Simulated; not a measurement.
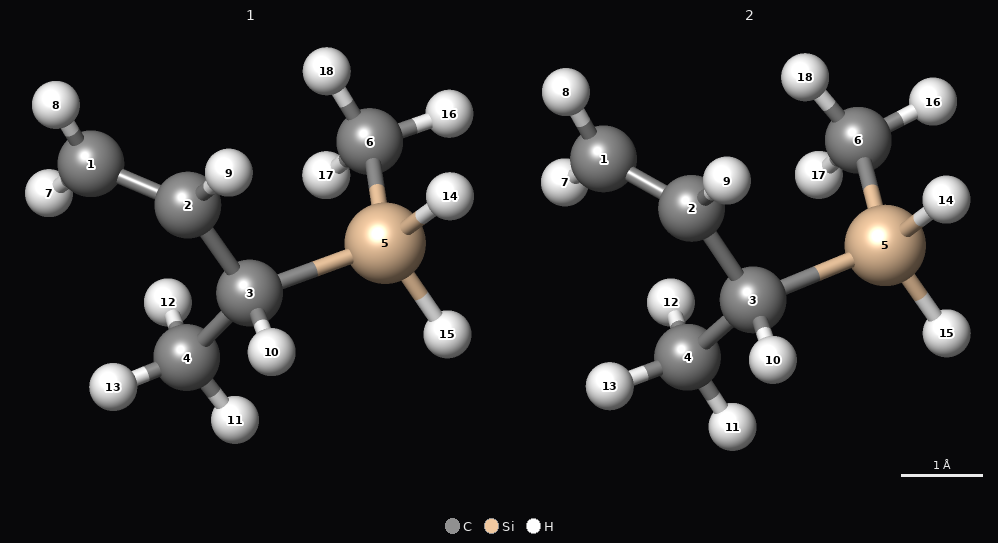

Two geometries of C5H12Si, drawn at one scale. One is the start of a relaxation, the other its converged end. The picture is a ball-and-stick view, seen at a tilt.

All numbers below come from an electronic-structure code, RKS revPBE-D4/STO-3G. Set-up: no spin polarisation; force threshold 0.015 eV/Å; at most 40 steps.

> Which geometry has the lower energy?

Structure 2 is the relaxed one. The run was meant to prepare an end point of a later path (torsion) calculation, from a guessed geometry; whether the relaxed structure still is that end point isn't judged here. The largest move after the best rigid fit is that of H7, 0.31 Å. By element the largest moves are H 0.31 Å, C 0.24 Å, Si 0.04 Å. Some distances before and after: C1–H8 1.021 → 1.103 Å, C4–H13 1.030 → 1.108 Å, C3–C4 1.502 → 1.561 Å, Si5–H14 1.503 → 1.458 Å. Bond angles that change, for instance: C3–C4–H13 118.1° → 110.8°, H11–C4–H12 102.8° → 108.0°, C2–C1–H7 118.1° → 122.4°. Over 11 geometry steps the energy falls by 59.1 kJ/mol. Largest force component: 5.4 eV/Å at the start, 0.0073 eV/Å at the end. The run took 86 s on 1 thread of Arm Neoverse N1, with other jobs on the host, peak memory 0.12 GiB.

Limits of the set-up: STO-3G is a minimal basis, so the numbers are rough.
